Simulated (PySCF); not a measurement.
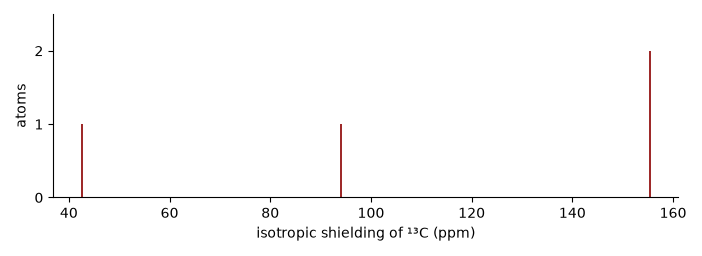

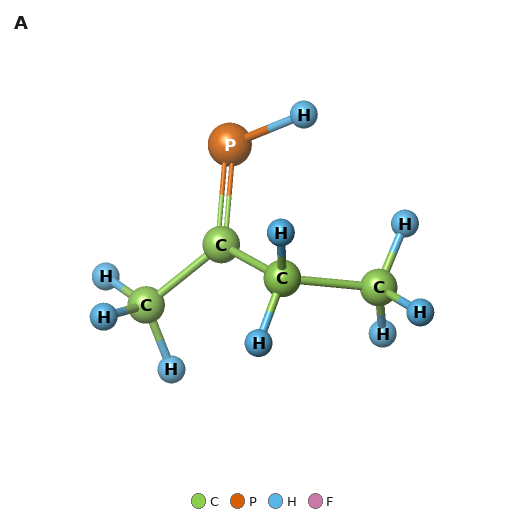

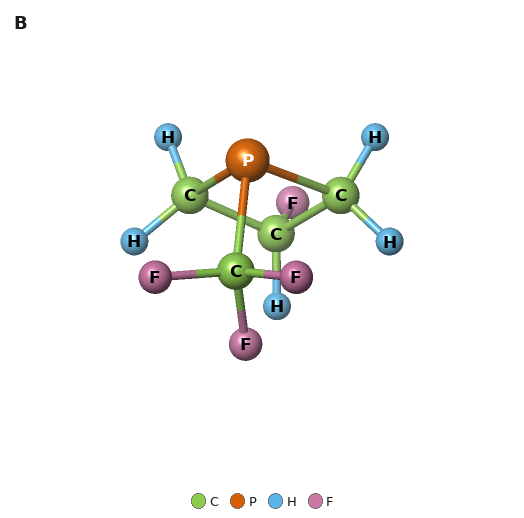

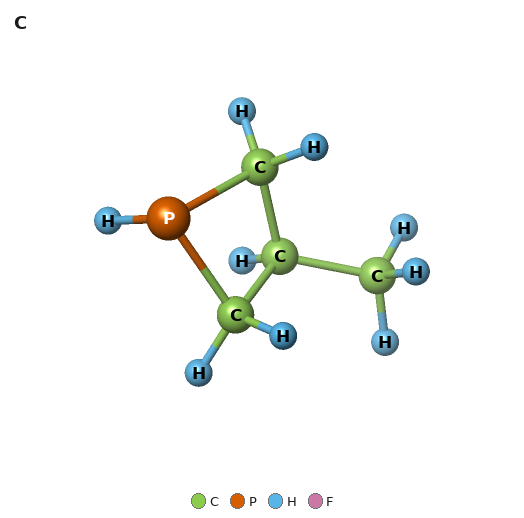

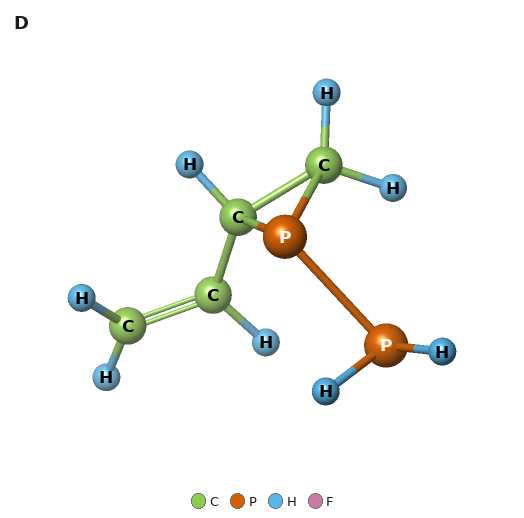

The sticks are computed shieldings of one of the molecules, for one fixed geometry (GFN2-xTB) with near-equal lines merged to their mean. Low shielding means a high chemical shift. Method: GIAO PBE0/pcSseg-1 NMR shielding, non-relativistic, gas phase (PySCF 2.14.0).

Question: Match the spectrum to a structure.

Answer: B, `FC1CP(C(F)(F)F)C1`. Its 4 C atoms give lines at 42.5, 94.1, 155.4 (2 atoms) ppm.

The geometry is semi-empirical. Around P such bond lengths and angles can be off by a tenth of an ångström or more and by several degrees, and values that hang on the shape move with them.

Time and hardware: 4 timed runs behind this (PBE0/pcSseg-1 NMR shielding; inputs of 14 atoms) took 49 to 63 s of wall time each, on one thread (processor not recorded).
